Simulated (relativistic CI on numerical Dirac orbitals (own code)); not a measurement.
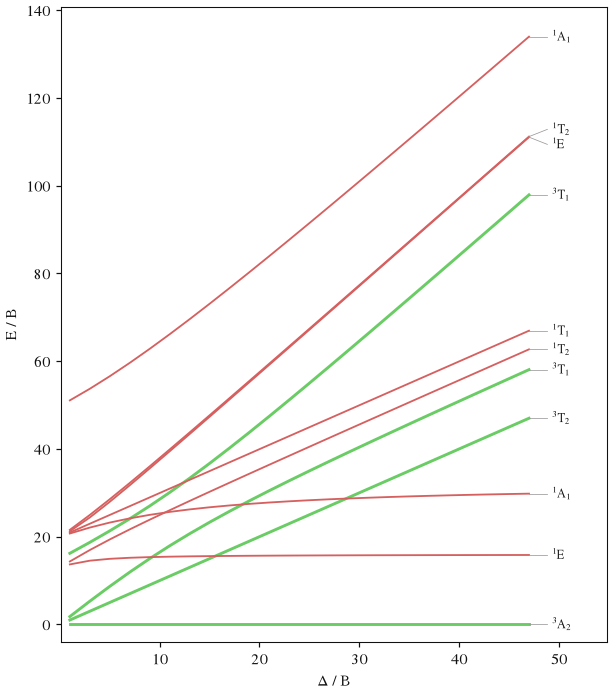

Energies of the terms of d⁸ in an octahedral field as Δ is swept, with B = 450 cm⁻¹, C = 1,790 cm⁻¹. Parametric ligand-field model of a d shell (Racah B and C, crystal field, no spin-orbit coupling), computed by exact diagonalisation. Parity subscripts are left off.

Q: Describe the ground state along the sweep.

A: The ground term is ³A₂ over the whole range. At Δ/B = 37.0 the lowest spin-allowed transitions from ³A₂ go to ³T₂ at 16,700 cm⁻¹ (601 nm), ³T₁ at 21,500 cm⁻¹ (465 nm) and ³T₁ at 35,200 cm⁻¹ (284 nm).
